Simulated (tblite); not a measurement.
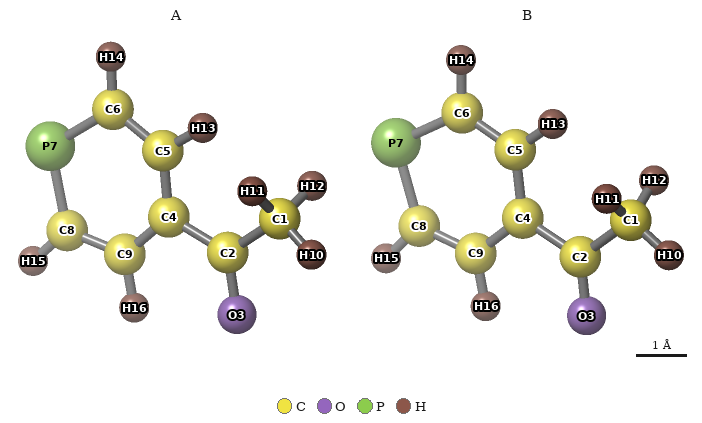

Two geometries of C₇H₇OP, drawn at one scale. One is the start of a relaxation, the other its converged end. Style: ball-and-stick. Shown at a tilt.

All numbers below come from tblite 0.8.0, GFN2-xTB geometry optimisation, gas phase. 

> Which one is relaxed?

Structure B is the relaxed one. The largest move after the best rigid fit is that of H12, 0.23 Å. Largest moves by element: H 0.23 Å, P 0.15 Å, C 0.11 Å, O 0.04 Å. Among the contacts that change: C2–O3 1.271 → 1.212 Å, C4–C9 1.364 → 1.398 Å, C1–H11 1.120 → 1.088 Å, C4–C5 1.366 → 1.396 Å. Bond angles that change, for instance: C6–P7–C8 110.3° → 99.7°, C5–C6–P7 115.6° → 125.9°, P7–C8–C9 116.4° → 125.2°. The energy falls by 0.644 eV in 51 geometry steps.

Timing: the GFN2-xTB geometry optimisation behind this (16 atoms in its input) took 0.57 s on one thread of Arm Neoverse N1, with a peak memory of 0.18 GiB. The host was shared with other jobs, which can slow a run.
